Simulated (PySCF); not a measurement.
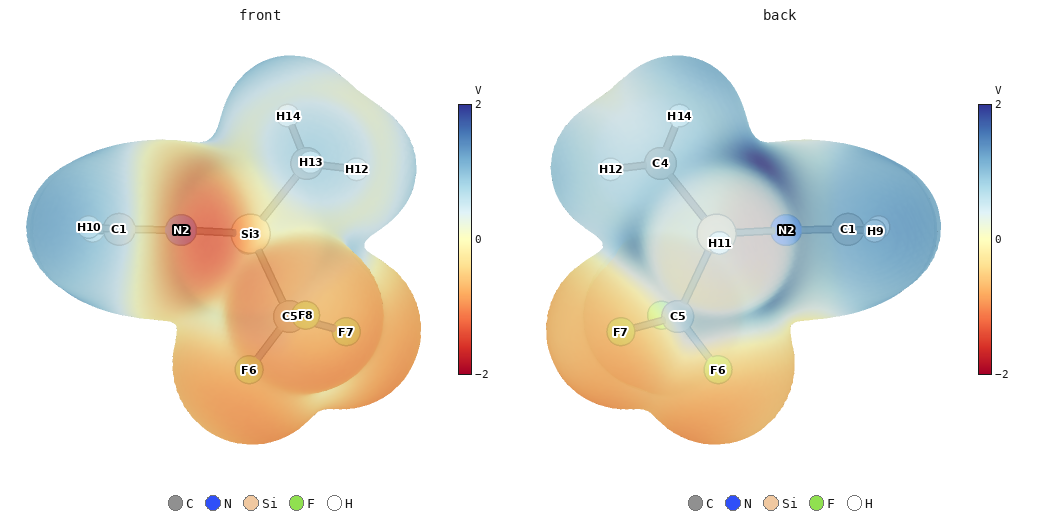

*C3H6F3NSi. The electrostatic potential painted on the density surface at 0.002 e/bohr³, seen from the front and from behind; the colour scale runs from red (negative) to blue (positive).*

Geometry: GFN2-xTB.

The calculation used PySCF, wB97X-D/def2-SVPD, SCF density, gas phase.

Input file:

```
{"job": {"kind": "uv", "xc": "wB97X-D", "basis": "def2-SVPD", "nstates": 8, "ntriplets": 3}, "charge": 0, "multiplicity": 1}
C     -2.346936    -0.910670     0.429038
N     -1.198388    -0.425776     0.499636
Si     0.011611     0.191855    -0.540024
C      0.520110     1.868855     0.163543
C      1.451490    -1.062959    -0.154447
F      1.128581    -2.344344    -0.432927
F      2.552150    -0.796676    -0.891730
F      1.856631    -1.051759     1.128186
H     -2.907216    -1.051487    -0.496739
H     -2.842750    -1.221051     1.344839
H     -0.103226     0.162931    -2.002079
H      1.441808     2.219450    -0.291233
H      0.680220     1.803642     1.236625
H     -0.244761     2.617515    -0.014854
```

Run with:

```sh
OMP_NUM_THREADS=1 python probes_run.py task.json out
```

Where is the surface potential most negative and most positive?

Answer. The most negative region (about −1.2 V) lies over N2, the most positive (about +1.7 V) over Si3. N2 is a likely acceptor of a hydrogen bond.

How polar is the molecule by this calculation?

Answer. Its dipole moment is 3.94 D.

The TDDFT wB97X-D/def2-SVPD run behind this (14 atoms in its input) took 97 s on one thread of Arm Neoverse N1, with a peak memory of 0.92 GiB. The host was shared, so the time is rough.
